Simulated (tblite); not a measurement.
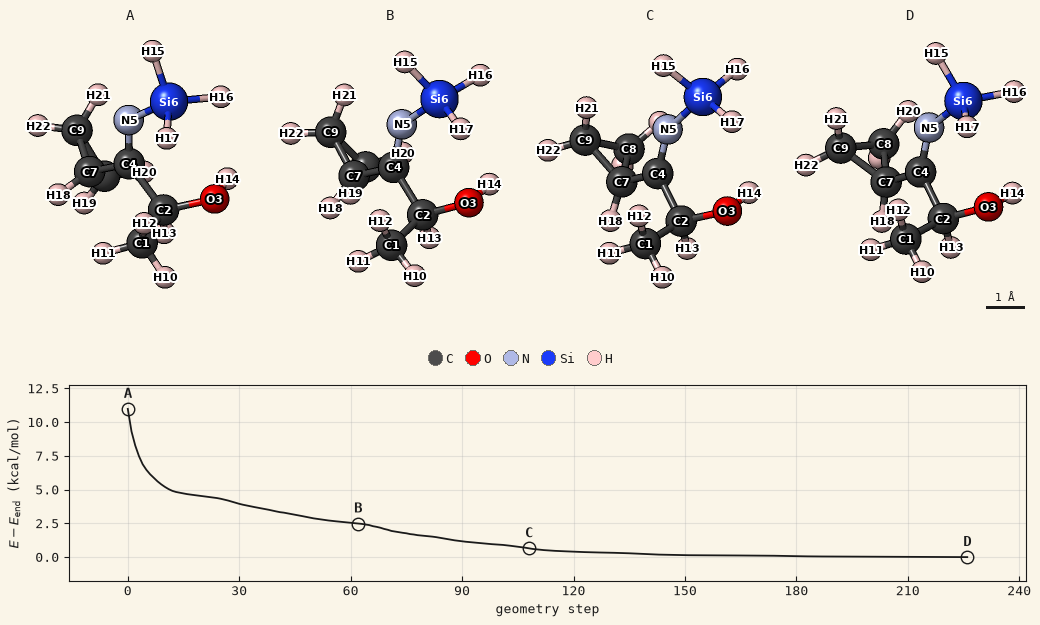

Frames of a relaxation of C$_{6}$H$_{13}$NOSi, marked on the history of the run. A ball-and-stick model, seen from a free direction.

Theory: tblite 0.8.0, GFN2-xTB geometry optimisation, gas phase. 

Q: Describe the path.

A: The largest moves after the best rigid fit, 1.71 Å, are those of H20 and H21. By element the largest moves are H 1.71 Å, C 0.86 Å, N 0.73 Å, O 0.63 Å, Si 0.59 Å. Near-neighbour distances that change, for instance: Si6–H16 1.496 → 1.467 Å, C4–N5 1.283 → 1.255 Å, Si6–H15 1.490 → 1.467 Å, C4–C7 1.497 → 1.475 Å. Bond angles that change, for instance: N5–Si6–H17 109.8° → 119.9°, C4–N5–Si6 124.5° → 134.4°, N5–Si6–H15 108.3° → 100.3°. Among other motions, torsion angles change about C4–C7 by about 80°, N5–Si6 by about 20°. Over 226 geometry steps the energy falls by 11.0 kcal/mol. From step 0 to 62: H17 moves most (0.96 Å), energy −8.50 kcal/mol. From step 62 to 108: H20 moves most (0.86 Å), energy −1.84 kcal/mol. From step 108 to 226: H16 moves most (0.86 Å), energy −0.65 kcal/mol.

Run time: the GFN2-xTB geometry optimisation behind this (22 atoms in its input) took 3.5 s of wall time on one thread of Arm Neoverse N1, with a peak memory of 0.18 GiB. The host was shared, so the time is rough.
